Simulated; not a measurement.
# C2H4O2Si: molecular dynamics (part 1 of 3)

The run: molecular dynamics of C2H4O2Si. Method and program: UKS PBE-D4/def2-SVP.

It belongs to a series of runs on one base structure; here: dynamics from the highest image of the converged band. Figures and captions count atoms from 1; the log counts them from 0 in places.

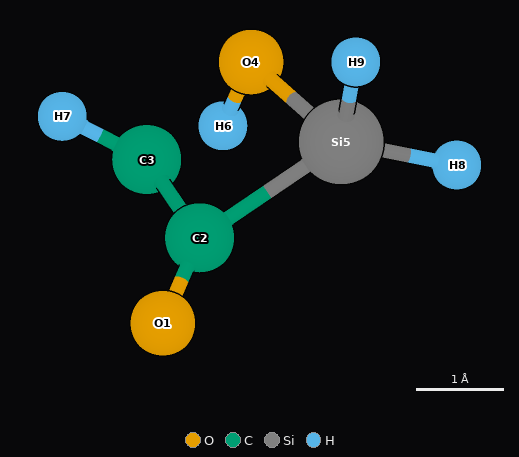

Figure 1. The starting structure (ball-and-stick view, seen at a tilt; atoms are numbered from 1 in the order of the input).

### Input
```yaml
crystal:
  periodic: [false, false, false]
  atoms:
    - { symbol: O, position_ang: [-1.567385, -0.092506, -1.793719] }
    - { symbol: C, position_ang: [-0.705571, -0.022519, -0.932968] }
    - { symbol: C, position_ang: [0.521194, 0.724232, -0.865349] }
    - { symbol: O, position_ang: [1.073656, 0.343354, 0.667523] }
    - { symbol: Si, position_ang: [-0.376037, -0.699239, 0.903806] }
    - { symbol: H, position_ang: [1.546391, -0.014622, -0.281315] }
    - { symbol: H, position_ang: [0.694961, 1.792234, -1.077664] }
    - { symbol: H, position_ang: [0.042916, -2.069532, 1.36834] }
    - { symbol: H, position_ang: [-1.141724, -0.007802, 1.994346] }
magnetization:
  spin_polarized: true
basis:
  gaussian: { orbitals: def2-SVP }
hamiltonian:
  xc: pbe
  dispersion: d4
md:
  timestep: 0.5
  n_steps: 200
  ensemble: nve
  temperature: 300.0
  initial_velocities: maxwell_boltzmann
  seed: 7033
```

Launched with:
```bash
dft run input.yaml --threads 2 --pin off --max-ram 3072MiB --backend cpu --events-out ev --progress --plain --runs-dir out
```

### The program's output
```
Engine: dft, x86_64-unknown-linux-gnu
Functional definition: PBE
  parameter kappa = 0.804
  parameter beta = 0.06672455060314922
  exchange = pbe_x(kappa = kappa, mu = beta*pi^2/3)
  correlation = pbe_c(beta = beta)
1030 factors; their error is unknown
mean field evaluation 1: about -14081.8151 eV, gradient 4.0e1 eV
mean field evaluation 2: about -13999.3021 eV, gradient 1.2e2 eV
mean field evaluation 4: about -14088.6109 eV, gradient 1.2e1 eV
mean field evaluation 8: about -14089.2729 eV, gradient 4.5e-1 eV
mean field evaluation 16: about -14089.2074 eV, gradient 2.4e-3 eV
mean field -14089.20743010 eV, -517.7688230484 hartree, gradient 1.8e-5 eV, S^2 0.000000; 0 other end points of the search recorded, 0 dependent functions left out
the calculation of the forces begins
reference -14089.20745991 eV, -517.7688241439 hartree; 23, 23 occupied and 71, 71 virtual orbitals, 1030 factors
md step     0: t =     0.00 fs  T =   300.0 K  F+E_penalty+E_count = -14089.39059159 eV  E_kin = 0.271446 eV  conserved = -14089.11914559 eV  (33 SCF iters)
these checks for a lower state are left out or cut short: starts, cluster_reference, orbital_swaps, neighbouring_geometries, increment
1030 factors; their error is unknown
mean field -14089.20375429 eV, -517.7686879650 hartree, gradient 2.2e-5 eV, S^2 0.000000; 0 other end points of the search recorded, 0 dependent functions left out
the calculation of the forces begins
reference -14089.20378414 eV, -517.7686890617 hartree; 23, 23 occupied and 71, 71 virtual orbitals, 1030 factors
md step     1: t =     0.50 fs  T =   296.0 K  F+E_penalty+E_count = -14089.38697440 eV  E_kin = 0.267845 eV  conserved = -14089.11912929 eV  (35 SCF iters)
[... from here on the SCF iterations and repeated set-up lines of each step are left out, up to the last step ...]
md step     2: t =     1.00 fs  T =   284.4 K  F+E_penalty+E_count = -14089.37642026 eV  E_kin = 0.257356 eV  conserved = -14089.11906416 eV  (35 SCF iters)
md step     3: t =     1.50 fs  T =   266.4 K  F+E_penalty+E_count = -14089.35998650 eV  E_kin = 0.241025 eV  conserved = -14089.11896183 eV  (35 SCF iters)
md step     4: t =     2.00 fs  T =   243.7 K  F+E_penalty+E_count = -14089.33931875 eV  E_kin = 0.220481 eV  conserved = -14089.11883727 eV  (35 SCF iters)
md step     5: t =     2.50 fs  T =   218.5 K  F+E_penalty+E_count = -14089.31641394 eV  E_kin = 0.197707 eV  conserved = -14089.11870735 eV  (35 SCF iters)
md step     6: t =     3.00 fs  T =   193.1 K  F+E_penalty+E_count = -14089.29335331 eV  E_kin = 0.174766 eV  conserved = -14089.11858758 eV  (35 SCF iters)
md step     7: t =     3.50 fs  T =   169.7 K  F+E_penalty+E_count = -14089.27205119 eV  E_kin = 0.153560 eV  conserved = -14089.11849128 eV  (35 SCF iters)
md step     8: t =     4.00 fs  T =   149.9 K  F+E_penalty+E_count = -14089.25404741 eV  E_kin = 0.135621 eV  conserved = -14089.11842686 eV  (35 SCF iters)
md step     9: t =     4.50 fs  T =   134.8 K  F+E_penalty+E_count = -14089.24036814 eV  E_kin = 0.121969 eV  conserved = -14089.11839926 eV  (35 SCF iters)
md step    10: t =     5.00 fs  T =   124.9 K  F+E_penalty+E_count = -14089.23145578 eV  E_kin = 0.113048 eV  conserved = -14089.11840807 eV  (35 SCF iters)
md step    11: t =     5.50 fs  T =   120.2 K  F+E_penalty+E_count = -14089.22717439 eV  E_kin = 0.108726 eV  conserved = -14089.11844857 eV  (35 SCF iters)
md step    12: t =     6.00 fs  T =   119.8 K  F+E_penalty+E_count = -14089.22688390 eV  E_kin = 0.108371 eV  conserved = -14089.11851245 eV  (35 SCF iters)
md step    13: t =     6.50 fs  T =   122.7 K  F+E_penalty+E_count = -14089.22957524 eV  E_kin = 0.110987 eV  conserved = -14089.11858841 eV  (35 SCF iters)
md step    14: t =     7.00 fs  T =   127.5 K  F+E_penalty+E_count = -14089.23405339 eV  E_kin = 0.115391 eV  conserved = -14089.11866263 eV  (35 SCF iters)
md step    15: t =     7.50 fs  T =   133.1 K  F+E_penalty+E_count = -14089.23915163 eV  E_kin = 0.120430 eV  conserved = -14089.11872189 eV  (35 SCF iters)
md step    16: t =     8.00 fs  T =   138.4 K  F+E_penalty+E_count = -14089.24394615 eV  E_kin = 0.125193 eV  conserved = -14089.11875332 eV  (35 SCF iters)
md step    17: t =     8.50 fs  T =   142.8 K  F+E_penalty+E_count = -14089.24795089 eV  E_kin = 0.129203 eV  conserved = -14089.11874772 eV  (35 SCF iters)
md step    18: t =     9.00 fs  T =   146.5 K  F+E_penalty+E_count = -14089.25126283 eV  E_kin = 0.132562 eV  conserved = -14089.11870120 eV  (33 SCF iters)
md step    19: t =     9.50 fs  T =   150.3 K  F+E_penalty+E_count = -14089.25463666 eV  E_kin = 0.136024 eV  conserved = -14089.11861278 eV  (35 SCF iters)
md step    20: t =    10.00 fs  T =   155.8 K  F+E_penalty+E_count = -14089.25948895 eV  E_kin = 0.141002 eV  conserved = -14089.11848735 eV  (35 SCF iters)
md step    21: t =    10.50 fs  T =   165.2 K  F+E_penalty+E_count = -14089.26782393 eV  E_kin = 0.149491 eV  conserved = -14089.11833294 eV  (35 SCF iters)
md step    22: t =    11.00 fs  T =   181.2 K  F+E_penalty+E_count = -14089.28210375 eV  E_kin = 0.163944 eV  conserved = -14089.11815959 eV  (36 SCF iters)
md step    23: t =    11.50 fs  T =   206.8 K  F+E_penalty+E_count = -14089.30508855 eV  E_kin = 0.187111 eV  conserved = -14089.11797740 eV  (35 SCF iters)
md step    24: t =    12.00 fs  T =   245.2 K  F+E_penalty+E_count = -14089.33968175 eV  E_kin = 0.221887 eV  conserved = -14089.11779430 eV  (35 SCF iters)
md step    25: t =    12.50 fs  T =   299.7 K  F+E_penalty+E_count = -14089.38881347 eV  E_kin = 0.271198 eV  conserved = -14089.11761589 eV  (34 SCF iters)
md step    26: t =    13.00 fs  T =   373.5 K  F+E_penalty+E_count = -14089.45537258 eV  E_kin = 0.337925 eV  conserved = -14089.11744750 eV  (34 SCF iters)
md step    27: t =    13.50 fs  T =   469.6 K  F+E_penalty+E_count = -14089.54215978 eV  E_kin = 0.424860 eV  conserved = -14089.11729968 eV  (34 SCF iters, 3 dispersion substeps)
md step    28: t =    14.00 fs  T =   590.8 K  F+E_penalty+E_count = -14089.65178431 eV  E_kin = 0.534590 eV  conserved = -14089.11719383 eV  (33 SCF iters, 3 dispersion substeps)
md step    29: t =    14.50 fs  T =   739.6 K  F+E_penalty+E_count = -14089.78639791 eV  E_kin = 0.669229 eV  conserved = -14089.11716900 eV  (34 SCF iters, 3 dispersion substeps)
md step    30: t =    15.00 fs  T =   917.2 K  F+E_penalty+E_count = -14089.94717355 eV  E_kin = 0.829896 eV  conserved = -14089.11727771 eV  (33 SCF iters, 3 dispersion substeps)
md step    31: t =    15.50 fs  T =  1122.9 K  F+E_penalty+E_count = -14090.13356060 eV  E_kin = 1.015988 eV  conserved = -14089.11757256 eV  (34 SCF iters, 3 dispersion substeps)
md step    32: t =    16.00 fs  T =  1353.2 K  F+E_penalty+E_count = -14090.34251708 eV  E_kin = 1.224429 eV  conserved = -14089.11808842 eV  (34 SCF iters, 3 dispersion substeps)
md step    33: t =    16.50 fs  T =  1601.6 K  F+E_penalty+E_count = -14090.56796637 eV  E_kin = 1.449138 eV  conserved = -14089.11882879 eV  (34 SCF iters, 3 dispersion substeps)
md step    34: t =    17.00 fs  T =  1857.7 K  F+E_penalty+E_count = -14090.80062337 eV  E_kin = 1.680849 eV  conserved = -14089.11977449 eV  (34 SCF iters, 3 dispersion substeps)
md step    35: t =    17.50 fs  T =  2108.0 K  F+E_penalty+E_count = -14091.02820892 eV  E_kin = 1.907322 eV  conserved = -14089.12088699 eV  (34 SCF iters, 3 dispersion substeps)
md step    36: t =    18.00 fs  T =  2336.4 K  F+E_penalty+E_count = -14091.23609909 eV  E_kin = 2.114017 eV  conserved = -14089.12208193 eV  (33 SCF iters, 3 dispersion substeps)
md step    37: t =    18.50 fs  T =  2525.9 K  F+E_penalty+E_count = -14091.40868554 eV  E_kin = 2.285487 eV  conserved = -14089.12319847 eV  (33 SCF iters, 3 dispersion substeps)
md step    38: t =    19.00 fs  T =  2661.0 K  F+E_penalty+E_count = -14091.53174497 eV  E_kin = 2.407732 eV  conserved = -14089.12401274 eV  (33 SCF iters, 3 dispersion substeps)
md step    39: t =    19.50 fs  T =  2731.1 K  F+E_penalty+E_count = -14091.59545836 eV  E_kin = 2.471115 eV  conserved = -14089.12434295 eV  (34 SCF iters, 3 dispersion substeps)
md step    40: t =    20.00 fs  T =  2732.7 K  F+E_penalty+E_count = -14091.59675722 eV  E_kin = 2.472615 eV  conserved = -14089.12414244 eV  (34 SCF iters, 3 dispersion substeps)
md step    41: t =    20.50 fs  T =  2670.5 K  F+E_penalty+E_count = -14091.53982401 eV  E_kin = 2.416316 eV  conserved = -14089.12350797 eV  (34 SCF iters, 3 dispersion substeps)
md step    42: t =    21.00 fs  T =  2555.3 K  F+E_penalty+E_count = -14091.43467268 eV  E_kin = 2.312055 eV  conserved = -14089.12261726 eV  (34 SCF iters, 3 dispersion substeps)
md step    43: t =    21.50 fs  T =  2401.6 K  F+E_penalty+E_count = -14091.29465902 eV  E_kin = 2.173006 eV  conserved = -14089.12165321 eV  (34 SCF iters, 3 dispersion substeps)
md step    44: t =    22.00 fs  T =  2225.0 K  F+E_penalty+E_count = -14091.13394754 eV  E_kin = 2.013191 eV  conserved = -14089.12075702 eV  (34 SCF iters, 3 dispersion substeps)
md step    45: t =    22.50 fs  T =  2039.7 K  F+E_penalty+E_count = -14090.96558541 eV  E_kin = 1.845577 eV  conserved = -14089.12000825 eV  (35 SCF iters, 3 dispersion substeps)
md step    46: t =    23.00 fs  T =  1857.8 K  F+E_penalty+E_count = -14090.80038227 eV  E_kin = 1.680946 eV  conserved = -14089.11943595 eV  (35 SCF iters, 3 dispersion substeps)
md step    47: t =    23.50 fs  T =  1688.1 K  F+E_penalty+E_count = -14090.64646707 eV  E_kin = 1.527433 eV  conserved = -14089.11903436 eV  (35 SCF iters, 3 dispersion substeps)
md step    48: t =    24.00 fs  T =  1536.9 K  F+E_penalty+E_count = -14090.50938524 eV  E_kin = 1.390613 eV  conserved = -14089.11877220 eV  (34 SCF iters, 3 dispersion substeps)
md step    49: t =    24.50 fs  T =  1408.0 K  F+E_penalty+E_count = -14090.39262317 eV  E_kin = 1.274013 eV  conserved = -14089.11861058 eV  (34 SCF iters, 3 dispersion substeps)
md step    50: t =    25.00 fs  T =  1303.9 K  F+E_penalty+E_count = -14090.29827569 eV  E_kin = 1.179758 eV  conserved = -14089.11851752 eV  (34 SCF iters, 3 dispersion substeps)
md step    51: t =    25.50 fs  T =  1225.8 K  F+E_penalty+E_count = -14090.22759551 eV  E_kin = 1.109127 eV  conserved = -14089.11846862 eV  (35 SCF iters, 3 dispersion substeps)
md step    52: t =    26.00 fs  T =  1174.7 K  F+E_penalty+E_count = -14090.18137533 eV  E_kin = 1.062919 eV  conserved = -14089.11845588 eV  (35 SCF iters, 3 dispersion substeps)
md step    53: t =    26.50 fs  T =  1151.1 K  F+E_penalty+E_count = -14090.16006296 eV  E_kin = 1.041564 eV  conserved = -14089.11849898 eV  (35 SCF iters, 3 dispersion substeps)
md step    54: t =    27.00 fs  T =  1154.6 K  F+E_penalty+E_count = -14090.16335671 eV  E_kin = 1.044699 eV  conserved = -14089.11865754 eV  (35 SCF iters, 3 dispersion substeps)
md step    55: t =    27.50 fs  T =  1182.7 K  F+E_penalty+E_count = -14090.18917976 eV  E_kin = 1.070147 eV  conserved = -14089.11903310 eV  (35 SCF iters, 3 dispersion substeps)
md step    56: t =    28.00 fs  T =  1229.5 K  F+E_penalty+E_count = -14090.23222376 eV  E_kin = 1.112448 eV  conserved = -14089.11977595 eV  (34 SCF iters, 3 dispersion substeps)
md step    57: t =    28.50 fs  T =  1283.1 K  F+E_penalty+E_count = -14090.28202596 eV  E_kin = 1.160956 eV  conserved = -14089.12106948 eV  (34 SCF iters, 3 dispersion substeps)
md step    58: t =    29.00 fs  T =  1323.8 K  F+E_penalty+E_count = -14090.32083600 eV  E_kin = 1.197831 eV  conserved = -14089.12300522 eV  (34 SCF iters, 3 dispersion substeps)
md step    59: t =    29.50 fs  T =  1324.1 K  F+E_penalty+E_count = -14090.32332125 eV  E_kin = 1.198073 eV  conserved = -14089.12524808 eV  (34 SCF iters, 3 dispersion substeps)
md step    60: t =    30.00 fs  T =  1256.2 K  F+E_penalty+E_count = -14090.26312579 eV  E_kin = 1.136608 eV  conserved = -14089.12651807 eV  (35 SCF iters, 3 dispersion substeps)
md step    61: t =    30.50 fs  T =  1114.4 K  F+E_penalty+E_count = -14090.13292279 eV  E_kin = 1.008360 eV  conserved = -14089.12456296 eV  (34 SCF iters, 3 dispersion substeps)
md step    62: t =    31.00 fs  T =   947.0 K  F+E_penalty+E_count = -14089.97516324 eV  E_kin = 0.856868 eV  conserved = -14089.11829540 eV  (34 SCF iters, 3 dispersion substeps)
md step    63: t =    31.50 fs  T =   860.6 K  F+E_penalty+E_count = -14089.89035984 eV  E_kin = 0.778663 eV  conserved = -14089.11169683 eV  (34 SCF iters, 3 dispersion substeps)
md step    64: t =    32.00 fs  T =   953.6 K  F+E_penalty+E_count = -14089.97485041 eV  E_kin = 0.862847 eV  conserved = -14089.11200351 eV  (34 SCF iters, 3 dispersion substeps)
md step    65: t =    32.50 fs  T =  1219.5 K  F+E_penalty+E_count = -14090.22315067 eV  E_kin = 1.103398 eV  conserved = -14089.11975266 eV  (34 SCF iters, 3 dispersion substeps)
md step    66: t =    33.00 fs  T =  1542.1 K  F+E_penalty+E_count = -14090.52288727 eV  E_kin = 1.395338 eV  conserved = -14089.12754943 eV  (33 SCF iters, 3 dispersion substeps)
md step    67: t =    33.50 fs  T =  1795.5 K  F+E_penalty+E_count = -14090.75490646 eV  E_kin = 1.624604 eV  conserved = -14089.13030207 eV  (34 SCF iters, 3 dispersion substeps)
md step    68: t =    34.00 fs  T =  1922.4 K  F+E_penalty+E_count = -14090.86820038 eV  E_kin = 1.739397 eV  conserved = -14089.12880333 eV  (34 SCF iters, 3 dispersion substeps)
md step    69: t =    34.50 fs  T =  1933.3 K  F+E_penalty+E_count = -14090.87503391 eV  E_kin = 1.749288 eV  conserved = -14089.12574622 eV  (34 SCF iters, 3 dispersion substeps)
md step    70: t =    35.00 fs  T =  1869.6 K  F+E_penalty+E_count = -14090.81452142 eV  E_kin = 1.691670 eV  conserved = -14089.12285148 eV  (34 SCF iters, 3 dispersion substeps)
md step    71: t =    35.50 fs  T =  1774.8 K  F+E_penalty+E_count = -14090.72660601 eV  E_kin = 1.605902 eV  conserved = -14089.12070353 eV  (34 SCF iters, 3 dispersion substeps)
md step    72: t =    36.00 fs  T =  1682.9 K  F+E_penalty+E_count = -14090.64211038 eV  E_kin = 1.522746 eV  conserved = -14089.11936414 eV  (34 SCF iters, 3 dispersion substeps)
md step    73: t =    36.50 fs  T =  1615.7 K  F+E_penalty+E_count = -14090.58069666 eV  E_kin = 1.461913 eV  conserved = -14089.11878413 eV  (33 SCF iters, 3 dispersion substeps)
md step    74: t =    37.00 fs  T =  1581.5 K  F+E_penalty+E_count = -14090.54974510 eV  E_kin = 1.430957 eV  conserved = -14089.11878764 eV  (33 SCF iters, 3 dispersion substeps)
md step    75: t =    37.50 fs  T =  1578.4 K  F+E_penalty+E_count = -14090.54729317 eV  E_kin = 1.428138 eV  conserved = -14089.11915496 eV  (34 SCF iters, 3 dispersion substeps)
md step    76: t =    38.00 fs  T =  1599.8 K  F+E_penalty+E_count = -14090.56721830 eV  E_kin = 1.447518 eV  conserved = -14089.11970072 eV  (33 SCF iters, 3 dispersion substeps)
md step    77: t =    38.50 fs  T =  1636.8 K  F+E_penalty+E_count = -14090.60122835 eV  E_kin = 1.481031 eV  conserved = -14089.12019752 eV  (34 SCF iters, 3 dispersion substeps)
md step    78: t =    39.00 fs  T =  1681.3 K  F+E_penalty+E_count = -14090.64180939 eV  E_kin = 1.521316 eV  conserved = -14089.12049387 eV  (34 SCF iters, 3 dispersion substeps)
md step    79: t =    39.50 fs  T =  1728.5 K  F+E_penalty+E_count = -14090.68454140 eV  E_kin = 1.563987 eV  conserved = -14089.12055463 eV  (34 SCF iters, 3 dispersion substeps)
md step    80: t =    40.00 fs  T =  1777.4 K  F+E_penalty+E_count = -14090.72864875 eV  E_kin = 1.608208 eV  conserved = -14089.12044051 eV  (35 SCF iters, 3 dispersion substeps)
md step    81: t =    40.50 fs  T =  1830.0 K  F+E_penalty+E_count = -14090.77605531 eV  E_kin = 1.655787 eV  conserved = -14089.12026853 eV  (34 SCF iters, 3 dispersion substeps)
md step    82: t =    41.00 fs  T =  1889.2 K  F+E_penalty+E_count = -14090.82958564 eV  E_kin = 1.709431 eV  conserved = -14089.12015486 eV  (35 SCF iters, 3 dispersion substeps)
md step    83: t =    41.50 fs  T =  1958.2 K  F+E_penalty+E_count = -14090.89201677 eV  E_kin = 1.771818 eV  conserved = -14089.12019913 eV  (34 SCF iters, 3 dispersion substeps)
md step    84: t =    42.00 fs  T =  2038.2 K  F+E_penalty+E_count = -14090.96484426 eV  E_kin = 1.844162 eV  conserved = -14089.12068237 eV  (34 SCF iters, 3 dispersion substeps)
md step    85: t =    42.50 fs  T =  2121.9 K  F+E_penalty+E_count = -14091.04184362 eV  E_kin = 1.919953 eV  conserved = -14089.12189078 eV  (34 SCF iters, 3 dispersion substeps)
md step    86: t =    43.00 fs  T =  2189.9 K  F+E_penalty+E_count = -14091.10566109 eV  E_kin = 1.981507 eV  conserved = -14089.12415413 eV  (34 SCF iters, 3 dispersion substeps)
md step    87: t =    43.50 fs  T =  2207.4 K  F+E_penalty+E_count = -14091.12498203 eV  E_kin = 1.997283 eV  conserved = -14089.12769937 eV  (34 SCF iters, 3 dispersion substeps)
md step    88: t =    44.00 fs  T =  2123.4 K  F+E_penalty+E_count = -14091.05319092 eV  E_kin = 1.921296 eV  conserved = -14089.13189485 eV  (34 SCF iters, 3 dispersion substeps)
md step    89: t =    44.50 fs  T =  1886.8 K  F+E_penalty+E_count = -14090.84118013 eV  E_kin = 1.707215 eV  conserved = -14089.13396559 eV  (34 SCF iters, 3 dispersion substeps)
md step    90: t =    45.00 fs  T =  1494.0 K  F+E_penalty+E_count = -14090.48085433 eV  E_kin = 1.351808 eV  conserved = -14089.12904624 eV  (34 SCF iters, 3 dispersion substeps)
md step    91: t =    45.50 fs  T =  1054.6 K  F+E_penalty+E_count = -14090.07034158 eV  E_kin = 0.954182 eV  conserved = -14089.11615921 eV  (34 SCF iters, 3 dispersion substeps)
md step    92: t =    46.00 fs  T =   778.6 K  F+E_penalty+E_count = -14089.81100627 eV  E_kin = 0.704479 eV  conserved = -14089.10652771 eV  (34 SCF iters, 3 dispersion substeps)
md step    93: t =    46.50 fs  T =   807.1 K  F+E_penalty+E_count = -14089.84247848 eV  E_kin = 0.730263 eV  conserved = -14089.11221581 eV  (34 SCF iters, 3 dispersion substeps)
md step    94: t =    47.00 fs  T =  1058.1 K  F+E_penalty+E_count = -14090.08310545 eV  E_kin = 0.957383 eV  conserved = -14089.12572291 eV  (34 SCF iters, 3 dispersion substeps)
md step    95: t =    47.50 fs  T =  1320.6 K  F+E_penalty+E_count = -14090.32791863 eV  E_kin = 1.194928 eV  conserved = -14089.13299023 eV  (35 SCF iters, 3 dispersion substeps)
md step    96: t =    48.00 fs  T =  1452.8 K  F+E_penalty+E_count = -14090.44632952 eV  E_kin = 1.314544 eV  conserved = -14089.13178595 eV  (35 SCF iters, 3 dispersion substeps)
md step    97: t =    48.50 fs  T =  1441.5 K  F+E_penalty+E_count = -14090.43127374 eV  E_kin = 1.304309 eV  conserved = -14089.12696495 eV  (34 SCF iters, 3 dispersion substeps)
md step    98: t =    49.00 fs  T =  1343.7 K  F+E_penalty+E_count = -14090.33827467 eV  E_kin = 1.215801 eV  conserved = -14089.12247400 eV  (35 SCF iters, 3 dispersion substeps)
md step    99: t =    49.50 fs  T =  1222.8 K  F+E_penalty+E_count = -14090.22619672 eV  E_kin = 1.106432 eV  conserved = -14089.11976508 eV  (34 SCF iters, 3 dispersion substeps)
md step   100: t =    50.00 fs  T =  1119.8 K  F+E_penalty+E_count = -14090.13199482 eV  E_kin = 1.013247 eV  conserved = -14089.11874746 eV  (35 SCF iters, 3 dispersion substeps)
md step   101: t =    50.50 fs  T =  1050.8 K  F+E_penalty+E_count = -14090.06950051 eV  E_kin = 0.950766 eV  conserved = -14089.11873480 eV  (35 SCF iters, 3 dispersion substeps)
md step   102: t =    51.00 fs  T =  1015.7 K  F+E_penalty+E_count = -14090.03807060 eV  E_kin = 0.919009 eV  conserved = -14089.11906189 eV  (35 SCF iters, 3 dispersion substeps)
md step   103: t =    51.50 fs  T =  1007.8 K  F+E_penalty+E_count = -14090.03117647 eV  E_kin = 0.911881 eV  conserved = -14089.11929522 eV  (36 SCF iters, 3 dispersion substeps)
```

The PBE-D4/def2-SVP dynamics run behind this (9 atoms in its input) took 9.2 min of wall time on 2 threads of Intel Xeon Platinum 8259CL (Skylake/Cascade Lake), with a peak memory of 0.19 GiB. The host was shared, so the time is rough. The program was a development build.
